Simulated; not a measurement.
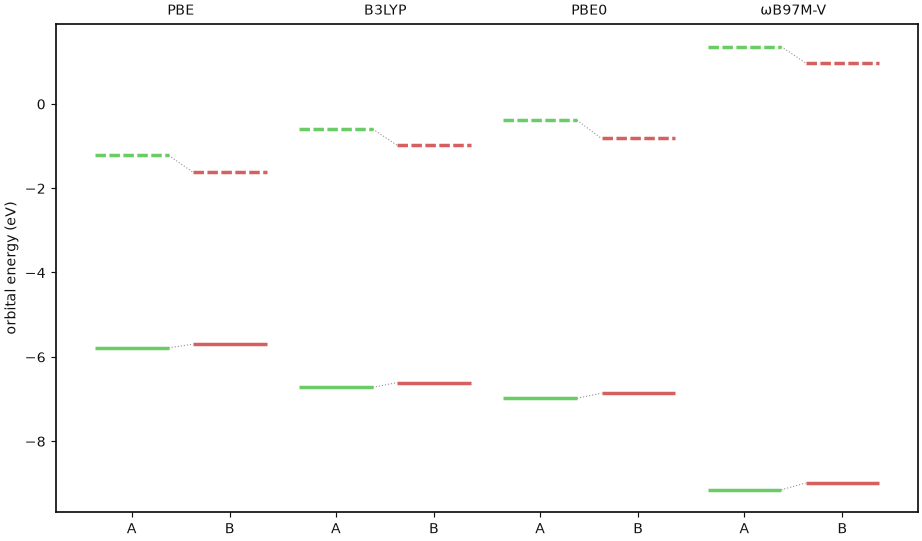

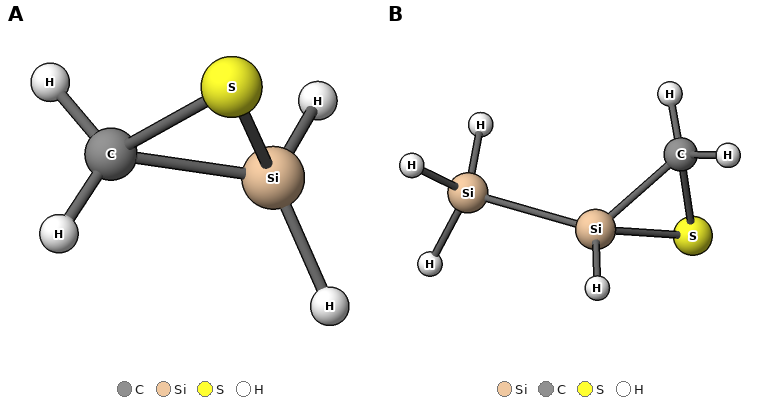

One change: A, CH₄SSi (SMILES C1[SiH2]S1), becomes B, CH₆SSi₂ (SMILES [SiH3][Si@@H]1CS1). H on Si is replaced by SiH₃. HOMO (solid) and LUMO (dashed) computed in def2-TZVPP at PBE0-D4/def2-TZVP geometries, both minima by their frequencies, gas phase. Empty levels above zero depend strongly on the basis.

What does the change do to HOMO and LUMO?

Answer. PBE: the HOMO rises by 0.09 eV, the LUMO falls by 0.40 eV, and the separation goes from 4.57 to 4.08 eV. B3LYP: the HOMO rises by 0.11 eV, the LUMO falls by 0.39 eV, and the separation goes from 6.12 to 5.63 eV. PBE0: the HOMO rises by 0.12 eV, the LUMO falls by 0.43 eV, and the separation goes from 6.60 to 6.04 eV. ωB97M-V: the HOMO rises by 0.16 eV, the LUMO falls by 0.39 eV, and the separation goes from 10.51 to 9.96 eV.

Do the functionals agree on the effect?

Answer. They agree on the direction for both levels; the HOMO shift lies between 0.09 and 0.16 eV and the LUMO shift between −0.43 and −0.39 eV, while the separations themselves differ by up to 5.9 eV between functionals.
